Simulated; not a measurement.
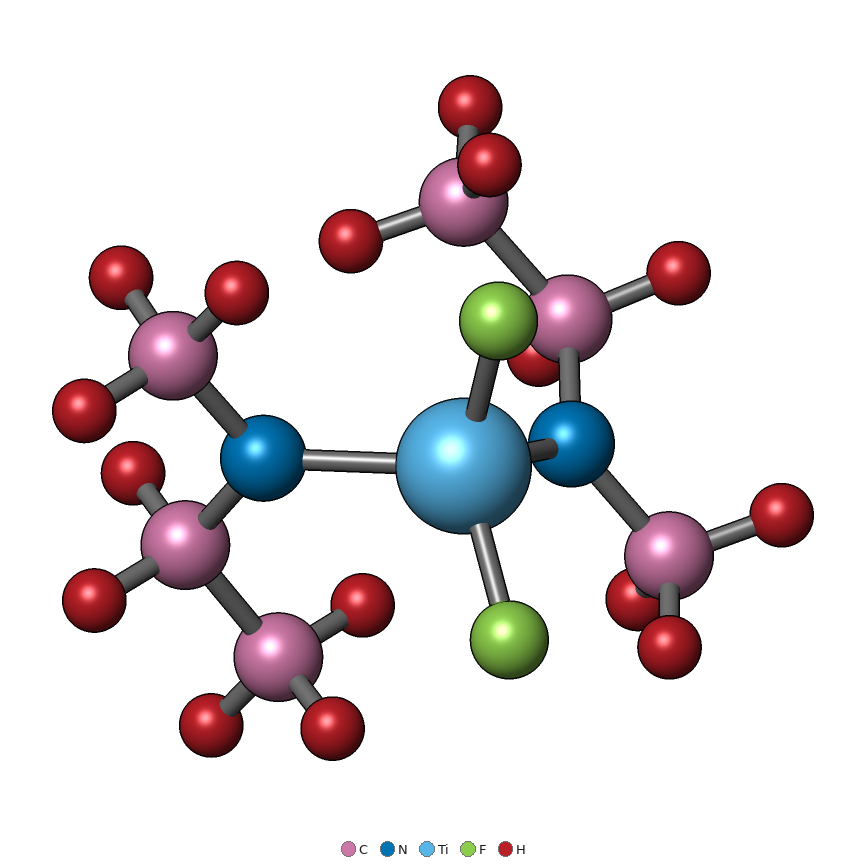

The picture comes from a calculation with the program.

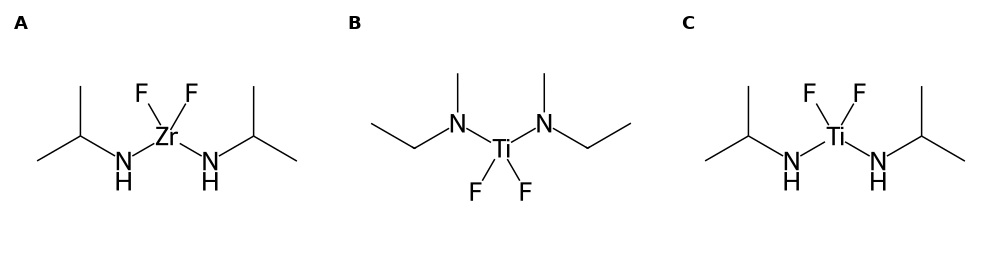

Question: The first picture shows one of the molecules drawn in the second. Which?

Answer: B, `CC[N](C)[Ti]([F])([F])[N](C)CC`.

Run times: 3 timed runs behind this (inputs of 27 atoms) took 24 to 69 s of wall time each, on one NVIDIA H100 GPU, with 10 to 11 threads of AMD EPYC 7R13. The hosts were shared with other jobs. The program was a development build.
